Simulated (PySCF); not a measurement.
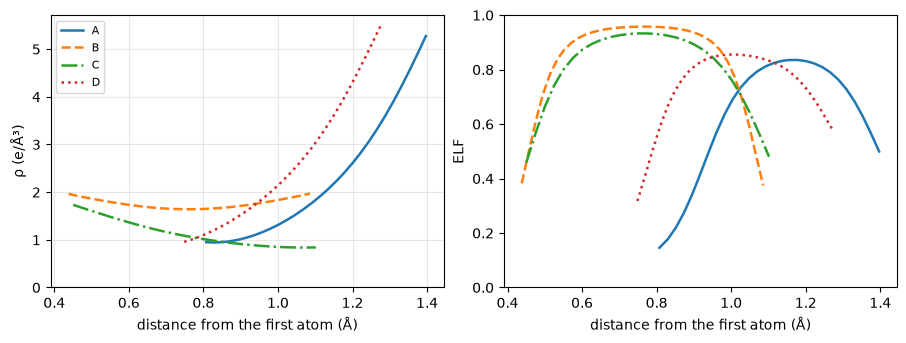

Figure. C3H12GeOSi (SMILES C[CH](C)[GeH2][O][SiH3]). Electron density and electron localisation function along straight lines between neighbouring atoms. The curves leave out the atomic cores.

Geometry: GFN2-xTB.

Theory: wB97X-D/def2-SVPD, SCF density, gas phase (PySCF 2.14.0).

The calculation's input:

```
{"job": {"kind": "uv", "xc": "wB97X-D", "basis": "def2-SVPD", "nstates": 8, "ntriplets": 3}, "charge": 0, "multiplicity": 1}
C     -0.835992     1.413546    -0.774761
C     -0.995839     0.032021    -0.151588
C     -2.417981    -0.487778    -0.325440
Ge     0.337750    -1.241031    -0.934149
O      1.958483    -0.758339    -0.500016
Si     2.985191     0.172630     0.335938
H     -1.521599     2.125496    -0.315692
H      0.181284     1.779864    -0.640411
H     -1.049365     1.373921    -1.842826
H     -0.779094     0.105247     0.920059
H     -2.536842    -1.457220     0.155516
H     -3.133616     0.205610     0.114585
H     -2.657741    -0.600549    -1.381284
H      0.249411    -2.664451    -0.418704
H      0.393055    -1.254912    -2.447120
H      2.609182     0.176423     1.752788
H      2.922866     1.540282    -0.190219
H      4.282088    -0.454442     0.102145
```

Command:

```sh
OMP_NUM_THREADS=1 python probes_run.py task.json out
```

### Which curve belongs to which contact (C–C, C–Ge, Ge–O and Si–O)? The first atom named is at distance zero.

Curve A: Ge–O (1.75 Å): the density is about 0.97 e/Å³ at the midpoint; the ELF peaks at about 0.85 in the valence shell of O, 0.6 Å from its nucleus, and is about 0.25 at the midpoint. Curve B: C–C (1.52 Å): the density is about 1.6 e/Å³ at the midpoint; the ELF peaks at about 0.95 between the atoms, as expected for localised, covalent bonding. Curve C: C–Ge (2.00 Å): ρ is about 0.85 e/Å³ halfway; the ELF peaks at about 0.95 in the valence shell of C, 0.8 Å from its nucleus, and is about 0.75 at the midpoint. Curve D: Si–O (1.62 Å): ρ at the midpoint is about 1.1 e/Å³; the ELF peaks at about 0.85 between the atoms: a short, strongly polar bond.

Time and hardware: the TDDFT wB97X-D/def2-SVPD run behind this (18 atoms in its input) took 4.9 min (wall time) on one thread of Intel Xeon at 2.5 GHz, with a peak memory of 1 GiB. The host was shared, so the time is rough.
